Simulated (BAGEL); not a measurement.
**B2PH5 (SMILES BPB): B3LYP/6-31G(d) (density fitting with qzvpp-jkfit, spherical functions)**

What is the energy change on altering one bond length of B2PH5 at B3LYP/6-31G* (density fitting with qzvpp-jkfit, spherical functions)? 

The results are computed with BAGEL 1.2.2.

15 further runs of the same task are left out: 15 set aside as unsound or not needed.

## (1) Starting point

B2PH5: 8 atoms, total charge 0, spin state singlet. As SMILES, `BPB`. The shape is that of a GFN2-xTB optimisation.

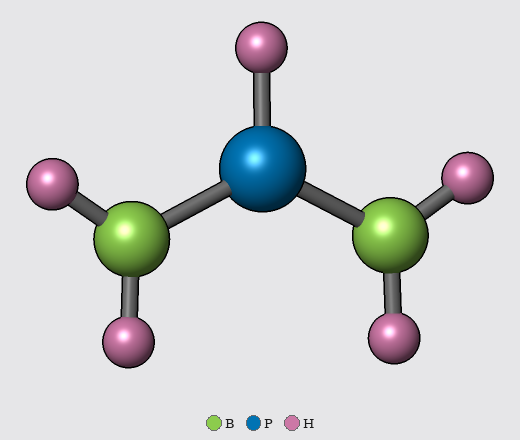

The structure, seen from a chosen angle (boron green, phosphorus blue, hydrogen pink).

## (2) A single-point energy at B3LYP/6-31G(d) (density fitting with qzvpp-jkfit, spherical functions)

File input.json:

```json
{ "bagel" : [

{
  "title" : "molecule",
  "basis" : "6-31gs.json",
  "df_basis" : "qzvpp-jkfit",
  "angstrom" : true,
  "geometry" : [
    { "atom" : "B", "xyz" : [   -1.222880,    0.755110,   -0.773190 ] },
    { "atom" : "P", "xyz" : [   -0.053230,    0.244130,    0.489240 ] },
    { "atom" : "B", "xyz" : [    1.289880,   -0.938350,    0.346080 ] },
    { "atom" : "H", "xyz" : [   -2.093210,    1.493130,   -0.523530 ] },
    { "atom" : "H", "xyz" : [   -1.084030,    0.331020,   -1.855290 ] },
    { "atom" : "H", "xyz" : [   -0.275110,    0.748970,    1.749410 ] },
    { "atom" : "H", "xyz" : [    1.940270,   -1.226150,    1.273170 ] },
    { "atom" : "H", "xyz" : [    1.498310,   -1.407840,   -0.705890 ] }
  ]
},
{ "title" : "ks", "xc_func" : "b3lyp" },
{ "title" : "print", "file" : "orbitals.molden", "orbitals" : true }

]}
```

The basis set 6-31G* is read from a file made from the Basis Set Exchange's data (not shown).

On the command line:

```sh
$ BAGEL_NUM_THREADS=1 BAGEL input.json > input.out
```

The log of the run:

```text
* using 1 threads per process

  ===============================================================
  ===============================================================

  *** Geometry ***

  { "atom" : "B", "xyz" : [     -2.310908,      1.426951,     -1.461117 ] },
  { "atom" : "P", "xyz" : [     -0.100590,      0.461339,      0.924530 ] },
  { "atom" : "B", "xyz" : [      2.437520,     -1.773225,      0.653996 ] },
  { "atom" : "H", "xyz" : [     -3.955594,      2.821607,     -0.989328 ] },
  { "atom" : "H", "xyz" : [     -2.048520,      0.625537,     -3.505990 ] },
  { "atom" : "H", "xyz" : [     -0.519883,      1.415348,      3.305906 ] },
  { "atom" : "H", "xyz" : [      3.666579,     -2.317088,      2.405943 ] },
  { "atom" : "H", "xyz" : [      2.831396,     -2.660432,     -1.333939 ] },

  Number of auxiliary basis functions:      368

  Since a DF basis is specified, we compute 2- and 3-index integrals:
    o Being stored without compression. Storage requirement is 0.009 GB

  Number of basis functions:       56
  Number of electrons      :       30

    * METHOD: MOLECULE                             0.12

  *** Kohn-Sham DFT ***

    * Removing 13175 points whose weight is below 1.00e-10
    * Grid points: 106073

  === Nuclear Repulsion ===
    81.8141465121

       - DIIS with orbital gradients will be used.

  === KS iteration (b3lyp / 6-31gs.json) ===
      0       -364.22980057          0.09368739           0.20
      1       -306.16321598          0.19548129           0.21
      2       -364.54290865          0.09397583           0.20
      3       -384.30876709          0.10519644           0.20
      4       -388.42801033          0.11115622           0.21
      5       -389.41120868          0.10092466           0.21
      6       -388.90339856          0.10835665           0.20
      7       -389.92072538          0.09755269           0.20
      8       -377.85433103          0.17519733           0.20
      9       -393.98484983          0.01096075           0.20
     10       -394.00295257          0.00944132           0.20
     11       -394.02792628          0.00262047           0.20
     12       -394.02981882          0.00053713           0.20
     13       -394.02991217          0.00015021           0.21
     14       -394.02991811          0.00002399           0.20
     15       -394.02991823          0.00000699           0.20
     16       -394.02991825          0.00000086           0.20
     17       -394.02991825          0.00000046           0.20
     18       -394.02991825          0.00000039           0.21
     19       -394.02991825          0.00000004           0.20
     20       -394.02991825          0.00000001           0.20
     21       -394.02991825          0.00000000           0.20
    * SCF iteration converged.

    * Permanent dipole moment:
           (    0.042520,    -0.101498,    -0.248741) a.u.

    * METHOD: KS                                   4.93

    * METHOD: PRINT                                0.01

  ===============================================================
```

Wall time 5.4 s (1 thread of Arm Neoverse V1, shared host); peak memory 0.29 GiB.

## (3) The distorted shape, same level

File dft.json:

```json
{ "bagel": [

{
  "title": "molecule",
  "basis": "6-31gs.json",
  "df_basis": "qzvpp-jkfit",
  "angstrom": true,
  "geometry": [
    { "atom": "B", "xyz": [      -0.178513,      -0.130489,      -1.072774 ] },
    { "atom": "P", "xyz": [       0.991137,      -0.641469,       0.189656 ] },
    { "atom": "B", "xyz": [       2.334247,      -1.823949,       0.046496 ] },
    { "atom": "H", "xyz": [      -2.093210,       1.493130,      -0.523530 ] },
    { "atom": "H", "xyz": [      -0.039663,      -0.554579,      -2.154874 ] },
    { "atom": "H", "xyz": [       0.769257,      -0.136629,       1.449826 ] },
    { "atom": "H", "xyz": [       2.984637,      -2.111749,       0.973586 ] },
    { "atom": "H", "xyz": [       2.542677,      -2.293439,      -1.005474 ] }
  ]
},

{ "title": "ks", "xc_func": "b3lyp" },

{ "title": "print", "file": "orbitals.molden", "orbitals": true }

]}
```

The basis set 6-31G* is read from a file made from the Basis Set Exchange's data (not shown).

On the command line:

```sh
$ BAGEL_NUM_THREADS=1 BAGEL dft.json > dft.out
```

The log of the run:

```text
* using 1 threads per process

  ===============================================================
  ===============================================================

  *** Geometry ***

  { "atom" : "B", "xyz" : [     -0.337341,     -0.246588,     -2.027249 ] },
  { "atom" : "P", "xyz" : [      1.872977,     -1.212201,      0.358398 ] },
  { "atom" : "B", "xyz" : [      4.411088,     -3.446764,      0.087865 ] },
  { "atom" : "H", "xyz" : [     -3.955594,      2.821607,     -0.989328 ] },
  { "atom" : "H", "xyz" : [     -0.074952,     -1.048002,     -4.072122 ] },
  { "atom" : "H", "xyz" : [      1.453685,     -0.258191,      2.739774 ] },
  { "atom" : "H", "xyz" : [      5.640147,     -3.990627,      1.839811 ] },
  { "atom" : "H", "xyz" : [      4.804963,     -4.333972,     -1.900070 ] },

  Number of auxiliary basis functions:      368

  Since a DF basis is specified, we compute 2- and 3-index integrals:
    o Being stored without compression. Storage requirement is 0.009 GB

  Number of basis functions:       56
  Number of electrons      :       30

    * METHOD: MOLECULE                             0.12

  *** Kohn-Sham DFT ***

    * Removing 12227 points whose weight is below 1.00e-10
    * Grid points: 107021

  === Nuclear Repulsion ===
    79.2706852053

       - DIIS with orbital gradients will be used.

  === KS iteration (b3lyp / 6-31gs.json) ===
      0       -364.50980254          0.09224728           0.21
      1       -306.66967257          0.19144194           0.21
      2       -364.79084291          0.09581078           0.20
      3       -386.14110409          0.10934244           0.20
      4       -387.89160896          0.10549863           0.21
      5       -387.87673130          0.10813855           0.20
      6       -387.89349183          0.10879719           0.20
      7       -388.75850317          0.10738804           0.22
      8       -376.03529300          0.15997908           0.22
      9       -393.04125610          0.02872392           0.24
     10       -390.75808014          0.07110181           0.21
     11       -393.65001456          0.01866209           0.20
     12       -393.69049770          0.02228942           0.21
     13       -393.84904402          0.00656996           0.20
     14       -393.86512196          0.00300033           0.21
     15       -393.86781925          0.00159928           0.21
     16       -393.86894825          0.00032395           0.21
     17       -393.86897799          0.00010994           0.21
     18       -393.86898219          0.00004732           0.21
     19       -393.86898302          0.00000529           0.23
     20       -393.86898303          0.00000216           0.21
     21       -393.86898303          0.00000154           0.24
     22       -393.86898303          0.00000054           0.20
     23       -393.86898303          0.00000017           0.20
     24       -393.86898303          0.00000012           0.21
     25       -393.86898303          0.00000002           0.21
     26       -393.86898303          0.00000000           0.21
    * SCF iteration converged.

    * Permanent dipole moment:
           (   -0.690066,     0.468037,    -0.226334) a.u.

    * METHOD: KS                                   6.13

    * METHOD: PRINT                                0.01

  ===============================================================
```

Run time: 6.6 s. Hardware: 1 thread of Arm Neoverse V1, shared host; peak memory 0.29 GiB.

## (4) Outcome

At B3LYP/6-31G* (density fitting with qzvpp-jkfit, spherical functions):

| quantity | value |
| --- | --- |
| first shape: total energy | -394.02992 Eh |
| first shape: dipole moment | 0.69 D |
| first shape: HOMO energy | -7.25 eV |
| first shape: LUMO energy | -2.28 eV |
| first shape: HOMO–LUMO gap | 4.97 eV |
| distorted shape: total energy | -393.86898 Eh |
| distorted shape: dipole moment | 2.20 D |
| distorted shape: HOMO energy | -6.51 eV |
| distorted shape: LUMO energy | -2.80 eV |
| distorted shape: HOMO–LUMO gap | 3.71 eV |
| energy change with the B1–H4 bond stretched from 1.168 to 2.570 Å | 4.379 eV |

In words: One bond (distorted shape) is far stretched, which a spin-restricted single reference describes badly; a broken-symmetry solution may lie lower. With the B1–H4 bond stretched from 1.168 to 2.570 Å the energy rises by 4.38 eV (423 kJ/mol). The first shape isn't relaxed at this level, so the change isn't measured from a minimum. A restricted reference can't describe the breaking bond well at this length.
